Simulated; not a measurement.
# Layer-resolved density of states of I/Mg(0001)

The density of states of I/Mg(0001), projected onto the atoms of each layer (PBE, 6 × 6 k-points in the plane). Symbols along the top name the layers, the dashed line is the Fermi level. The brightest or darkest 1 % of values share one colour.

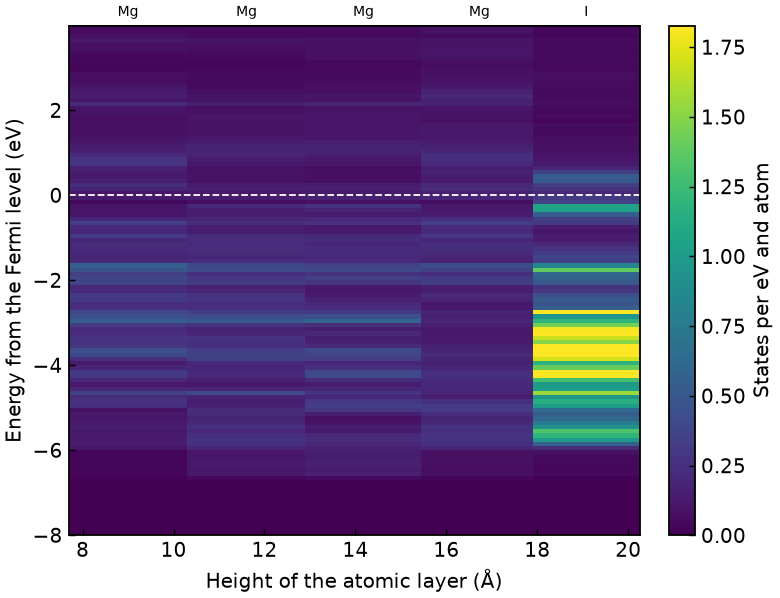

The filled I states in this window gather around −3.5 eV: 46 % of them lie within 0.75 eV of it. Within 1 eV of the Fermi level the I layer at 19.1 Å has the most states, 0.35 per eV and atom, and the Mg layers at 11.6 and 14.2 Å the fewest, 0.14. There is one I atom to 17.8 Å² of surface. I sits on the upper face alone, in fcc hollows; whether it would rather sit elsewhere isn't told here. The lower face is bare. Spin–orbit coupling is left out.

Values given without a source come from calculations.

Cost of the run (relaxation of atoms and DOS, PBE, Mg8I, 18 atoms, k-mesh 6×6×1, cutoff 420 eV): 3.1 min of wall time on 4 threads of Arm Neoverse V1, shared host.
